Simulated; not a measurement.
# Band structure of ZrSe₂

A single layer of ZrSe₂ with a hexagonal cell, 3.2 Å from its lowest to its highest nuclei; a = 3.764 Å in the plane. These bands were taken from a PBE calculation by the program (a plane-wave cutoff of 420 eV and 6 × 6 × 1 k-points). Dots are the computed points. Zero is the top of the valence band.

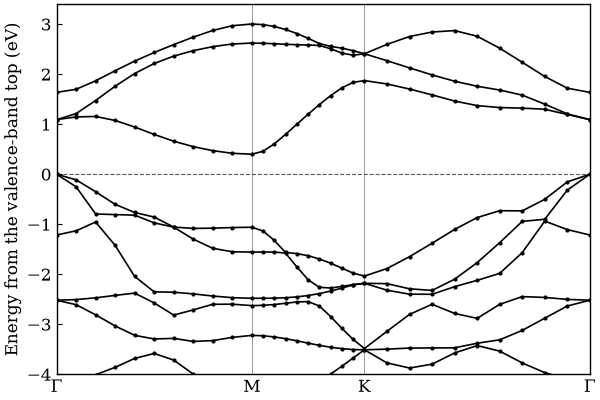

**Where on the path is the highest filled state?** At Γ.

**Where is the bottom of the conduction band?** At M.

**Is the gap on this path direct, and how large is it?** Indirect, 0.40 eV; the smallest vertical gap is 1.09 eV.

PBE as a rule gives too small a gap, so the measured one is probably larger. Spin–orbit coupling isn't included.

Measured cost: 3.6 s on 4 threads of Arm Neoverse V2, shared host (SCF and bands, PBE, ZrSe2, 3 atoms, k-mesh 6×6×1, cutoff 420 eV).
